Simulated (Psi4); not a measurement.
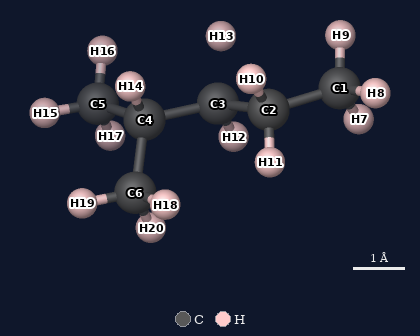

Fig. 1: The structure (ball-and-stick view, seen at a tilt; atoms are numbered from 1 in the order of the input). Sticks are drawn by distance; a stretched bond gets none, so the picture shows separate pieces.

## C$_{6}$H$_{14}$: single-point calculation

- system: C$_{6}$H$_{14}$
- method: wB97X-V/6-31G*, RKS (Psi4 1.11)

A bond length was changed on purpose from its optimised value.

The input (input.json)
```
{
 "schema_name": "qcschema_input",
 "schema_version": 1,
 "molecule": {
  "schema_name": "qcschema_molecule",
  "schema_version": 2,
  "symbols": ["C", "C", "C", "C", "C", "C", "H", "H", "H", "H", "H", "H", "H", "H", "H", "H", "H", "H", "H", "H"],
  "geometry": [4.95726374, -1.63920135, -0.32364583, 2.35677383, -1.62661578, 0.89227954, 0.47352946, -0.004267, -0.54795633, -2.12465499, 0.24661304, 0.67826806, -3.73506069, 2.14325556, -0.76376305, -3.48565464, -2.27993189, 0.8794861, 4.87012847, -2.3688624, -2.25555065, 6.28604356, -2.81563145, 0.73104811, 5.74459923, 0.26945983, -0.41805655, 2.50264179, -0.93102649, 2.83898091, 1.65857671, -3.56883849, 1.02756504, 0.23840974, -0.76301094, -2.46627401, 1.51915083, 2.4611793, -0.85455305, -1.84181968, 0.97744572, 2.60108329, -5.5772791, 2.40428343, 0.13336553, -2.81206176, 3.98823297, -0.87164751, -4.0682761, 1.49405905, -2.69988195, -2.44500136, -3.6357159, 2.03497803, -5.35593548, -2.04656961, 1.72460941, -3.74634236, -3.11571996, -0.99589701],
  "molecular_charge": 0,
  "molecular_multiplicity": 1,
  "fix_symmetry": "c1"
 },
 "driver": "energy",
 "model": {
  "method": "wb97x-v",
  "basis": "6-31G*"
 },
 "keywords": {
  "reference": "rks",
  "puream": true,
  "e_convergence": 1e-09,
  "d_convergence": 1e-08,
  "scf_type": "pk",
  "dft_radial_points": 99,
  "dft_spherical_points": 590
 }
}
```

Hardware: 1 thread of Intel Xeon @ 3.00GHz (Skylake/Cascade Lake), 12 GiB of memory available, shared host.

Launch command:
```bash
psi4 --qcschema input.json -n 1 --memory 2200MB
```

What the program printed
```
Psi4 1.11 release

   => Loading Basis Set <=

    Name: 6-31G*
    Role: ORBITAL
    Keyword: BASIS

         ---------------------------------------------------------
                                   SCF
                              RKS Reference
                        1 Threads,   2098 MiB Core
         ---------------------------------------------------------

  ==> Geometry <==

    Molecular point group: c1
    Full point group: C1

    Geometry (in Bohr), charge = 0, multiplicity = 1:

       Center              X                  Y                   Z               Mass
    ------------   -----------------  -----------------  -----------------  -----------------
         C            5.209785005571    -1.109267668639    -0.443376299850    12.000000000000
         C            2.609295095571    -1.096682098639     0.772549070150    12.000000000000
         C            0.726050725571     0.525666681361    -0.667686799850    12.000000000000
         C           -1.872133724429     0.776546721361     0.558537590150    12.000000000000
         C           -3.482539424429     2.673189241361    -0.883493519850    12.000000000000
         C           -3.233133374429    -1.749998208639     0.759755630150    12.000000000000
         H            5.122649735571    -1.838928718639    -2.375281119850     1.007825032230
         H            6.538564825571    -2.285697768639     0.611317640150     1.007825032230
         H            5.997120495571     0.799393511361    -0.537787019850     1.007825032230
         H            2.755163055571    -0.401092808639     2.719250440150     1.007825032230
         H            1.911097975571    -3.038904808639     0.907834570150     1.007825032230
         H            0.490931005571    -0.233077258639    -2.586004479850     1.007825032230
         H            1.771672095571     2.991112981361    -0.974283519850     1.007825032230
         H           -1.589298414429     1.507379401361     2.481352820150     1.007825032230
         H           -5.324757834429     2.934217111361     0.013635060150     1.007825032230
         H           -2.559540494429     4.518166651361    -0.991377979850     1.007825032230
         H           -3.815754834429     2.023992731361    -2.819612419850     1.007825032230
         H           -2.192480094429    -3.105782218639     1.915247560150     1.007825032230
         H           -5.103414214429    -1.516635928639     1.604878940150     1.007825032230
         H           -3.493821094429    -2.585786278639    -1.115627479850     1.007825032230

  Running in c1 symmetry.

  Rotational constants: A =      0.22013  B =      0.05767  C =      0.04943 [cm^-1]
  Rotational constants: A =   6599.35359  B =   1728.83394  C =   1481.87603 [MHz]
  Nuclear repulsion =  253.433621087080354

  Charge       = 0
  Multiplicity = 1
  Electrons    = 50
  Nalpha       = 25
  Nbeta        = 25

  ==> Algorithm <==

  SCF Algorithm Type is PK.
  DIIS enabled.
  MOM disabled.
  Fractional occupation disabled.
  Guess Type is SAD.
  Energy threshold   = 1.00e-09
  Density threshold  = 1.00e-08
  Integral threshold = 1.00e-12

  ==> Primary Basis <==

  Basis Set: 6-31G*
    Blend: 6-31G*
    Number of shells: 64
    Number of basis functions: 112
    Number of Cartesian functions: 118
    Spherical Harmonics?: true
    Max angular momentum: 2

  ==> DFT Potential <==

   => LibXC <=

    Version 7.1.2

   => Composite Functional: WB97X-V <=

    wB97X-V Hyb-GGA Exchange-Correlation Functional

    Deriv               =              1
    GGA                 =           TRUE
    Meta                =          FALSE

    Exchange Hybrid     =           TRUE
    MP2 Hybrid          =          FALSE

   => Exchange-Correlation Functionals <=

    1.0000   wB97X-V range-separated functional

   => Exact (HF) Exchange <=

    0.8330            HF,LR [omega = 0.3000]
    0.1670               HF

   => LibXC Density Thresholds  <==

    XC_HYB_GGA_XC_WB97X_V:  1.00E-14

   => VV10 Non-Local Parameters <=

    VV10 B              =     6.0000E+00
    VV10 C              =     1.0000E-02

   => Molecular Quadrature <=

    Radial Scheme          =       TREUTLER
    Pruning Scheme         =           NONE
    Nuclear Scheme         =       TREUTLER

    Blocking Scheme        =         OCTREE
    BS radius alpha        =              1
    Pruning alpha          =              1
    Radial Points          =             99
    Spherical Points       =            590
    Total Points           =        1076246
    Total Blocks           =           7281
    Max Points             =            256
    Max Functions          =            109
    Weights Tolerance      =       1.00E-15

  ==> Integral Setup <==

  Using in-core PK algorithm.
   Calculation information:
      Number of atoms:                  20
      Number of AO shells:              64
      Number of primitives:            146
      Number of atomic orbitals:       118
      Number of basis functions:       112

      Integral cutoff                 1.00e-12
      Number of threads:                 1

  Performing in-core PK
  Using 60074868 doubles for integral storage.
  We computed 1857612 shell quartets total.
  Whereas there are 2164240 unique shell quartets.

  Computing range-separated integrals for PK
  We computed 1857612 wK shell quartets total.
  Whereas there are 2164240 wK unique shell quartets.

  ==> DiskJK: Disk-Based J/K Matrices <==

    J tasked:                  Yes
    K tasked:                  Yes
    wK tasked:                 Yes
    Omega:               3.000E-01
    Memory [MiB]:             1200
    Schwarz Cutoff:          1E-12

  Cached 12.5% of DFT collocation blocks in 0.336 [GiB].

  Minimum eigenvalue in the overlap matrix is 3.8673651745E-03.
  Reciprocal condition number of the overlap matrix is 6.8084453651E-04.
    Using symmetric orthogonalization.

  ==> Pre-Iterations <==

  SCF Guess: Superposition of Atomic Densities via on-the-fly atomic UHF (no occupation information).

   -------------------------
    Irrep   Nso     Nmo
   -------------------------
     A        112     112
   -------------------------
    Total     112     112
   -------------------------

  ==> Iterations <==

                        Total Energy        Delta E     RMS |[F,P]|

   @RKS iter SAD:  -235.92750136152659   -2.35928e+02   0.00000e+00
   @RKS iter   1:  -236.72685850276883   -7.99357e-01   5.84157e-03 DIIS/ADIIS
   @RKS iter   2:  -236.86140298007393   -1.34544e-01   4.18738e-03 DIIS/ADIIS
   @RKS iter   3:  -236.97484012866349   -1.13437e-01   2.95893e-04 DIIS/ADIIS
   @RKS iter   4:  -236.97558482023013   -7.44692e-04   1.76364e-04 DIIS/ADIIS
   @RKS iter   5:  -236.97579487464736   -2.10054e-04   2.38814e-05 DIIS
   @RKS iter   6:  -236.97579962490701   -4.75026e-06   5.28989e-06 DIIS
   @RKS iter   7:  -236.97579986625584   -2.41349e-07   1.30501e-06 DIIS
   @RKS iter   8:  -236.97579988042446   -1.41686e-08   3.98521e-07 DIIS
   @RKS iter   9:  -236.97579988202043   -1.59596e-09   8.47528e-08 DIIS
   @RKS iter  10:  -236.97579988211604   -9.56106e-11   1.88996e-08 DIIS
   @RKS iter  11:  -236.97579988211962   -3.58114e-12   7.35322e-09 DIIS
  Energy and wave function converged.

  ==> Post-Iterations <==

   Electrons on quadrature grid:
      Ntotal   =   50.0000041164 ; deviation = 4.116e-06

    Orbital Energies [Eh]
    ---------------------

    Doubly Occupied:

       1A    -10.293434     2A    -10.274535     3A    -10.267207
       4A    -10.258906     5A    -10.256757     6A    -10.254682
       7A     -0.947772     8A     -0.894117     9A     -0.808292
      10A     -0.794897    11A     -0.711501    12A     -0.670829
      13A     -0.577028    14A     -0.556728    15A     -0.550686
      16A     -0.520950    17A     -0.500436    18A     -0.485386
      19A     -0.480530    20A     -0.457617    21A     -0.445050
      22A     -0.431491    23A     -0.415337    24A     -0.406886
      25A     -0.392615

    Virtual:

      26A      0.149634    27A      0.192733    28A      0.204596
      29A      0.214865    30A      0.240455    31A      0.250961
      32A      0.257239    33A      0.265813    34A      0.274367
      35A      0.283439    36A      0.294029    37A      0.296278
      38A      0.304363    39A      0.314621    40A      0.336253
      41A      0.353402    42A      0.371241    43A      0.376890
      44A      0.391494    45A      0.601685    46A      0.623131
      47A      0.629347    48A      0.631790    49A      0.661582
      50A      0.668377    51A      0.696879    52A      0.746872
      53A      0.777748    54A      0.798308    55A      0.811266
      56A      0.835131    57A      0.850756    58A      0.858583
      59A      0.887310    60A      0.931130    61A      0.952297
      62A      0.990470    63A      1.003518    64A      1.010548
      65A      1.019902    66A      1.025614    67A      1.035051
      68A      1.043528    69A      1.047581    70A      1.068861
      71A      1.084721    72A      1.089710    73A      1.092663
      74A      1.116416    75A      1.126928    76A      1.157093
      77A      1.259250    78A      1.411083    79A      1.508917
      80A      1.519256    81A      1.561937    82A      1.574447
      83A      1.654129    84A      1.727052    85A      1.784642
      86A      1.849890    87A      1.868904    88A      1.914346
      89A      1.964224    90A      2.036931    91A      2.051368
      92A      2.078899    93A      2.091941    94A      2.126814
      95A      2.134842    96A      2.149268    97A      2.221319
      98A      2.265136    99A      2.284159   100A      2.335556
     101A      2.369210   102A      2.384289   103A      2.456960
     104A      2.471339   105A      2.487098   106A      2.574909
     107A      2.643258   108A      2.650407   109A      2.715566
     110A      2.811131   111A      2.903534   112A      2.933523

    Final Occupation by Irrep:
              A
    DOCC [    25 ]
    NA   [    25 ]
    NB   [    25 ]

  @RKS Final Energy:  -236.97579988211962

   => Energetics <=

    Nuclear Repulsion Energy =            253.4336210870803541
    One-Electron Energy =                -818.8401909415028967
    Two-Electron Energy =                 353.6586464566577206
    DFT Exchange-Correlation Energy =     -25.4174213393216206
    Empirical Dispersion Energy =           0.0000000000000000
    VV10 Nonlocal Energy =                  0.1895448549667710
    Total Energy =                       -236.9757998821196168

Computation Completed

Properties will be evaluated at   0.000000,   0.000000,   0.000000 [a0]

Properties computed using the SCF density matrix

 Multipole Moments:

 ------------------------------------------------------------------------------------
     Multipole            Electronic (a.u.)      Nuclear  (a.u.)        Total (a.u.)
 ------------------------------------------------------------------------------------

 L = 1.  Multiply by 2.5417464519 to convert [e a0] to [Debye]
 Dipole X            :         -0.3170381            0.2520780           -0.0649601
 Dipole Y            :         -0.0360090           -0.1149154           -0.1509243
 Dipole Z            :          0.6421248           -0.5687430            0.0733818
 Magnitude           :                                                    0.1799524

 ------------------------------------------------------------------------------------

	total time  =        864 seconds =      14.40 minutes

    Psi4 run time: 0:14:24.55
```

File result.json
```
{
 "driver": "energy",
 "model": {
  "method": "wb97x-v",
  "basis": "6-31G*"
 },
 "success": true,
 "return_result": -236.97579988211962,
 "properties": {
  "calcinfo_nbasis": 112,
  "calcinfo_nmo": 112,
  "calcinfo_nalpha": 25,
  "calcinfo_nbeta": 25,
  "calcinfo_natom": 20,
  "nuclear_repulsion_energy": 253.43362108708035,
  "return_energy": -236.97579988211962,
  "scf_one_electron_energy": -818.8401909415029,
  "scf_two_electron_energy": 353.6586464566577,
  "scf_vv10_energy": 0.189544854966771,
  "scf_xc_energy": -25.41742133932162,
  "scf_dipole_moment": [-0.06496008183524493, -0.150924343686494, 0.07338183551190425],
  "scf_total_energy": -236.97579988211962,
  "scf_iterations": 11
 }
}
```

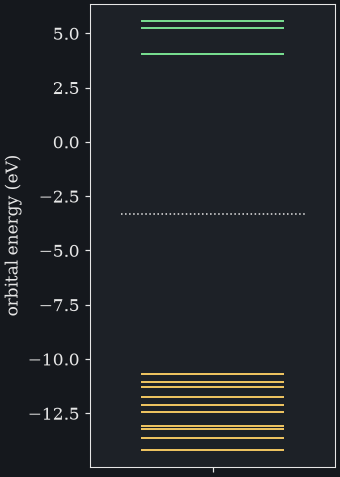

Fig. 2: Orbital energies near the frontier; the dotted line parts filled from empty levels, and levels within 0.02 eV of each other stand side by side. Highest filled −10.68 eV, lowest empty 4.07 eV, 14.75 eV apart.

Summary

- outcome: converged
- total energy: −236.975800 hartree
- basis functions: 112
- HOMO: −10.68 eV
- LUMO: 4.07 eV
- dipole moment: 0.46 D
- wall time: 14 min
- peak memory: 1.1 GiB
